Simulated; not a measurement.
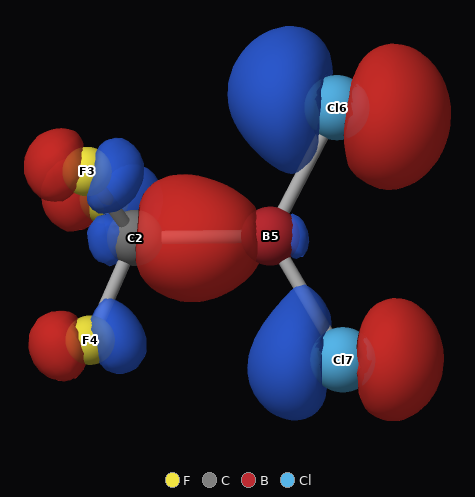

Figure. CBCl2F3 (SMILES FC(F)(F)B(Cl)Cl). The HOMO at ±0.15 Å⁻³ᐟ² (red and blue are the two phases), seen across its widest extent.

Geometry: PBE0-D4/def2-TZVP.

These are results of RKS PBE0-D4/def2-TZVPP, not measurements.

```xyz
7

F    -0.5590   -1.3308    0.9436
C     0.3464   -0.5081    0.3880
F     1.0298    0.0723    1.3871
F     1.2083   -1.2686   -0.2922
B    -0.3939    0.6055   -0.5218
Cl   -1.4838    1.6856    0.2639
Cl   -0.0864    0.6761   -2.2145
```

**Where does this orbital lie, and at what energy?**

It lies mainly on Cl6 (about 35 %), Cl7 (about 20 %), C2 (about 15 %), B5 (about 10 %), F1 (about 5 %) and F3 (about 5 %). Its energy is −9.73 eV.

Run time: a run of the PBE0-D4/def2-TZVPP single point behind this (7 atoms in its input) took 3.7 s on 4 threads of Arm Neoverse V1. The host was shared, so the time is rough. The program was a development build.
